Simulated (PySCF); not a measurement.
Geometry relaxation of BSiH₂Cl₃O₃

- system: BSiH₂Cl₃O₃
- method: PBE0-D3(BJ)/def2-SVP geometry optimisation, gas phase (PySCF 2.14.0)

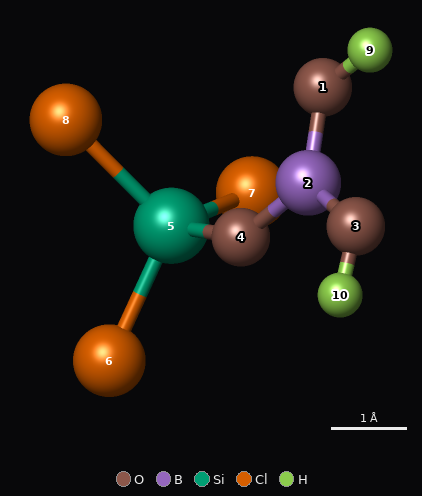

Figure 1. The structure as given in the input (ball-and-stick view, seen at a tilt; atoms are numbered from 1 in the order of the input). Bond lengths as drawn: B–O 1.33 to 1.40 Å, Cl–Si 1.99 to 2.02 Å, H–O 0.95 to 0.99 Å and O–Si 1.58 Å.

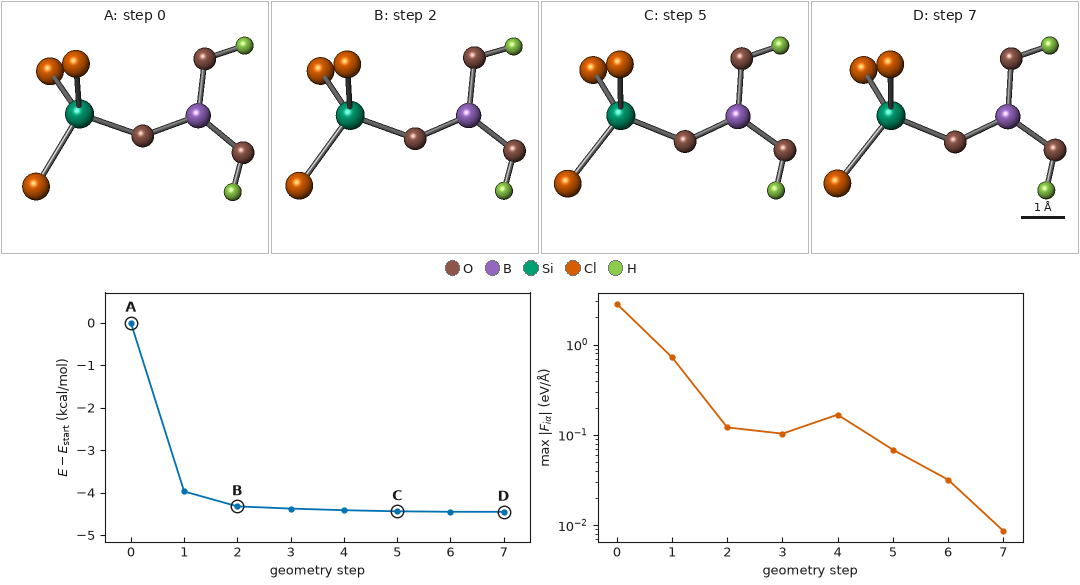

Figure 2. Frames of the relaxation (ball-and-stick view, seen at a tilt) above the curves, on which the letters mark them (steps are counted from 0).

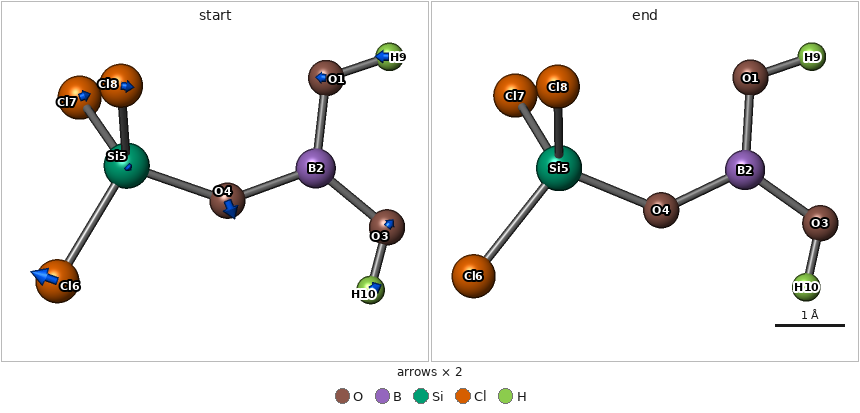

Figure 3. Before (left) and after (right) the relaxation, at one scale (ball-and-stick view, seen at a tilt). The blue arrows give the displacements, magnified 2 times. After 7 geometry steps the energy has fallen by 4.45 kcal/mol. Largest force component: 2.8 eV/Å at the start, 0.0087 eV/Å at the end. The atom that moves furthest after the best rigid fit is Cl6 (0.22 Å). By element the largest moves are Cl 0.22 Å, O 0.15 Å, H 0.11 Å, Si 0.05 Å, B 0.03 Å. Among the contacts that change: O4–Si5 1.576 → 1.635 Å, Si5–Cl6 1.989 → 2.037 Å, O1–H9 0.990 → 0.962 Å, Si5–Cl7 2.012 → 2.037 Å. Among the angles that change: B2–O4–Si5 141.3° → 132.6°, O4–Si5–Cl6 102.8° → 106.9°, B2–O1–H9 115.2° → 112.4°. (Atoms are counted from 1 in the order of the input.)

The input and output of the run follow.

Input:
```
{"job": {"xc": "PBE0", "basis": "def2-SVP", "d3": "d3bj", "grid": 2, "kind": "geom", "shake": 0.01}, "charge": 0, "multiplicity": 1}
O     -1.218270     1.188618     0.602532
B     -1.061433     0.210125    -0.286408
O     -2.062553    -0.176353    -1.126522
O      0.193059    -0.407581    -0.328939
Si     1.602230    -0.378411     0.376447
Cl     2.613325    -1.784802    -0.601439
Cl     1.444512    -0.833177     2.329889
Cl     2.472496     1.430264     0.137334
H     -2.109825     1.620126     0.601333
H     -1.831990    -0.894393    -1.702754
```

The first line tells a small driver script what to run in PySCF; the rest is the geometry in Å.

Launched with:
```bash
OMP_NUM_THREADS=1 python <driver script> task.json out
```

Log:
```
step   0  E = -1920.63868191  max force = 0.054858
step   1  E = -1920.64500926  max force = 0.014057
step   2  E = -1920.64556904  max force = 0.002354
step   3  E = -1920.64565299  max force = 0.002009
step   4  E = -1920.64571377  max force = 0.003258
step   5  E = -1920.64575500  max force = 0.001336
step   6  E = -1920.64577207  max force = 0.000623
step   7  E = -1920.64577457  max force = 0.000169
optimisation converged
```

Trajectory as extended XYZ (Å, eV, eV/Å), 8 frames, from step=0 to step=7:
```
10
Properties=species:S:1:pos:R:3:forces:R:3 step=0 energy=-52263.24058
O    -1.2183    1.1886    0.6025   -1.4218   1.3926   0.6849
B    -1.0614    0.2101   -0.2864    0.5791  -0.8167  -0.6060
O    -2.0625   -0.1764   -1.1265    0.0333   0.6019   0.6279
O     0.1931   -0.4076   -0.3289   -2.8209   0.2145  -1.0240
Si    1.6022   -0.3784    0.3765    0.8328   0.4661   0.5850
Cl    2.6133   -1.7848   -0.6014    0.9709  -0.8709  -0.4304
Cl    1.4445   -0.8332    2.3299    0.0482  -0.1056   0.6212
Cl    2.4725    1.4303    0.1373    0.2711   0.3558   0.0338
H    -2.1098    1.6201    0.6013    1.2411  -0.7176  -0.0936
H    -1.8320   -0.8944   -1.7027    0.2661  -0.5201  -0.3989
10
Properties=species:S:1:pos:R:3:forces:R:3 step=1 energy=-52263.41275
O    -1.1298    1.1557    0.5659    0.7228  -0.5134  -0.1707
B    -0.9925    0.1617   -0.3519   -0.5151   0.3850   0.1547
O    -2.0274   -0.1705   -1.1669   -0.0131  -0.0566  -0.0598
O     0.1871   -0.5182   -0.4653    0.3758  -0.2557  -0.0951
Si    1.6586   -0.5165    0.2254    0.3678  -0.0979   0.1956
Cl    2.7928   -1.9496   -0.7052   -0.1991   0.1912   0.0921
Cl    1.5334   -0.9736    2.2149   -0.0183   0.0344  -0.1632
Cl    2.5743    1.2939    0.0075   -0.0668  -0.0692  -0.0161
H    -1.9997    1.5360    0.5333   -0.6217   0.3103   0.0115
H    -1.7971   -0.8905   -1.7650   -0.0322   0.0720   0.0511
10
Properties=species:S:1:pos:R:3:forces:R:3 step=2 energy=-52263.42799
O    -1.1031    1.1381    0.5653   -0.1210  -0.0223  -0.0723
B    -0.9955    0.1519   -0.3581   -0.0812   0.1032   0.0463
O    -2.0363   -0.1700   -1.1708    0.0487   0.0264   0.0585
O     0.1936   -0.5333   -0.4735    0.0063  -0.1210  -0.1153
Si    1.6615   -0.5151    0.2298    0.1198  -0.0318   0.0835
Cl    2.7951   -1.9402   -0.6957   -0.0697   0.0764   0.0408
Cl    1.5208   -0.9649    2.2148    0.0021   0.0174  -0.0560
Cl    2.5552    1.3018    0.0013   -0.0122  -0.0156  -0.0011
H    -1.9769    1.5461    0.5541    0.1081  -0.0362   0.0139
H    -1.8149   -0.8860   -1.7745   -0.0008   0.0036   0.0016
10
Properties=species:S:1:pos:R:3:forces:R:3 step=3 energy=-52263.43027
O    -1.0906    1.1271    0.5656   -0.0493   0.0378   0.0127
B    -0.9919    0.1464   -0.3615    0.0246   0.0326   0.0513
O    -2.0403   -0.1632   -1.1664    0.0308  -0.0148  -0.0012
O     0.1961   -0.5460   -0.4839   -0.0952  -0.0572  -0.1033
Si    1.6608   -0.5156    0.2293    0.0309   0.0122   0.0452
Cl    2.8012   -1.9357   -0.6858   -0.0095   0.0133   0.0076
Cl    1.5105   -0.9559    2.2130    0.0034   0.0057  -0.0042
Cl    2.5425    1.3053   -0.0048    0.0049   0.0066   0.0009
H    -1.9599    1.5425    0.5636    0.0635  -0.0264   0.0027
H    -1.8289   -0.8765   -1.7765   -0.0042  -0.0097  -0.0116
10
Properties=species:S:1:pos:R:3:forces:R:3 step=4 energy=-52263.43192
O    -1.0574    1.1084    0.5722   -0.0257   0.0547   0.0407
B    -0.9890    0.1373   -0.3652    0.1675  -0.0931  -0.0079
O    -2.0433   -0.1586   -1.1649   -0.0549   0.0294  -0.0003
O     0.1914   -0.5687   -0.5049   -0.0698  -0.0303  -0.0595
Si    1.6504   -0.5150    0.2251   -0.0752   0.0694  -0.0026
Cl    2.8094   -1.9264   -0.6683    0.0616  -0.0629  -0.0323
Cl    1.4848   -0.9371    2.2087    0.0033  -0.0117   0.0553
Cl    2.5114    1.3138   -0.0176    0.0225   0.0259  -0.0002
H    -1.9150    1.5422    0.5913   -0.0384   0.0211   0.0024
H    -1.8430   -0.8678   -1.7836    0.0091  -0.0026   0.0045
10
Properties=species:S:1:pos:R:3:forces:R:3 step=5 energy=-52263.43305
O    -1.0466    1.1006    0.5740    0.0463   0.0310   0.0548
B    -0.9827    0.1308   -0.3662    0.0687  -0.0261   0.0008
O    -2.0464   -0.1499   -1.1589   -0.0365  -0.0194  -0.0369
O     0.1915   -0.5829   -0.5172   -0.0597   0.0044  -0.0184
Si    1.6473   -0.5162    0.2217   -0.0529   0.0671   0.0012
Cl    2.8216   -1.9243   -0.6575    0.0507  -0.0559  -0.0295
Cl    1.4746   -0.9287    2.2072   -0.0006  -0.0118   0.0419
Cl    2.4999    1.3170   -0.0244    0.0118   0.0120  -0.0026
H    -1.9020    1.5389    0.5975   -0.0288   0.0022  -0.0116
H    -1.8576   -0.8570   -1.7836    0.0009  -0.0034   0.0002
10
Properties=species:S:1:pos:R:3:forces:R:3 step=6 energy=-52263.43351
O    -1.0397    1.0978    0.5759    0.0276   0.0072   0.0144
B    -0.9803    0.1295   -0.3676   -0.0047  -0.0062   0.0072
O    -2.0481   -0.1477   -1.1576   -0.0042  -0.0051  -0.0123
O     0.1902   -0.5874   -0.5232   -0.0091   0.0021  -0.0072
Si    1.6444   -0.5151    0.2200   -0.0117   0.0320   0.0091
Cl    2.8272   -1.9243   -0.6519    0.0151  -0.0190  -0.0100
Cl    1.4681   -0.9245    2.2074   -0.0011  -0.0040   0.0079
Cl    2.4962    1.3190   -0.0277   -0.0008  -0.0042  -0.0021
H    -1.8956    1.5359    0.6008   -0.0113  -0.0003  -0.0064
H    -1.8626   -0.8549   -1.7832    0.0001  -0.0025  -0.0006
10
Properties=species:S:1:pos:R:3:forces:R:3 step=7 energy=-52263.43358
O    -1.0357    1.0974    0.5755    0.0024  -0.0023   0.0014
B    -0.9800    0.1279   -0.3675   -0.0071   0.0074  -0.0074
O    -2.0487   -0.1478   -1.1573    0.0021  -0.0014   0.0042
O     0.1896   -0.5897   -0.5252    0.0034  -0.0036   0.0009
Si    1.6429   -0.5141    0.2200    0.0026   0.0087   0.0056
Cl    2.8296   -1.9230   -0.6497    0.0011  -0.0024  -0.0005
Cl    1.4651   -0.9235    2.2078   -0.0005   0.0002  -0.0025
Cl    2.4928    1.3208   -0.0285   -0.0024  -0.0054  -0.0007
H    -1.8916    1.5361    0.6002   -0.0015   0.0001  -0.0009
H    -1.8643   -0.8558   -1.7825   -0.0001  -0.0013   0.0000
```

Key numbers:

- outcome: converged
- total energy: −1920.645775 hartree
- dipole moment: 2.18 D
- point group: Cs
- hardware: 1 CPU thread, shared host
- wall time: 96 s
- peak memory: 0.68 GiB

Hardware used: one thread of Arm Neoverse V1. The machine was shared with other jobs.
